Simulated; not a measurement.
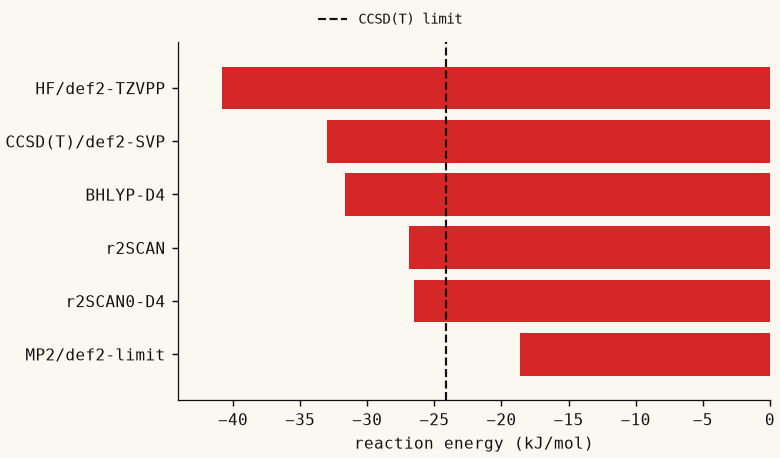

Electronic reaction energy of C₃H₈Cl₃NSn (CC(C)[NH][Sn]([Cl])([Cl])[Cl]) + SiH₄O₄ (O[Si](O)(O)O) → SnSiH₃O₄Cl₃ (O[Si](O)(O)[O][Sn]([Cl])([Cl])[Cl]) + C₃H₉N (CC(C)N) (SMILES in brackets) at several levels (functionals in def2-TZVPP unless a basis is named), isolated molecules at PBE0-D4 triple-zeta geometries, minima by their frequencies, no zero-point or thermal terms. The line is frozen-core CCSD(T) at the basis limit (MP2 extrapolated from triple and quadruple zeta, plus CCSD(T) less MP2 in a smaller set). No dispersion term is added to r2SCAN. The distance of CCSD(T)/def2-SVP to the limit includes basis error. Core potentials past Kr.

Question: What do zero-point energy and temperature add?

Answer: Zero-point change 2.2 kJ/mol; at 298.15 K and 1 bar the CCSD(T) limit plus thermal terms gives an enthalpy of reaction of −21.6 and a free energy of −24.4 kJ/mol (harmonic PBE0-D4 modes, ideal gas).

Question: Give the values.

Answer:
```tsv
level	kJ/mol	less CCSD(T) limit
HF/def2-TZVPP	−40.8	−16.7
CCSD(T)/def2-SVP	−33.0	−8.9
BHLYP-D4	−31.6	−7.5
r2SCAN	−26.9	−2.8
r2SCAN0-D4	−26.5	−2.4
MP2/def2-limit	−18.6	5.5
CCSD(T) limit	−24.1	0.0
```

Note: outer-core shells are correlated without core-valence functions, which makes the correlated values less sure; spin-orbit coupling is left out, and with Sn it can shift these values; one conformer of each flexible molecule.
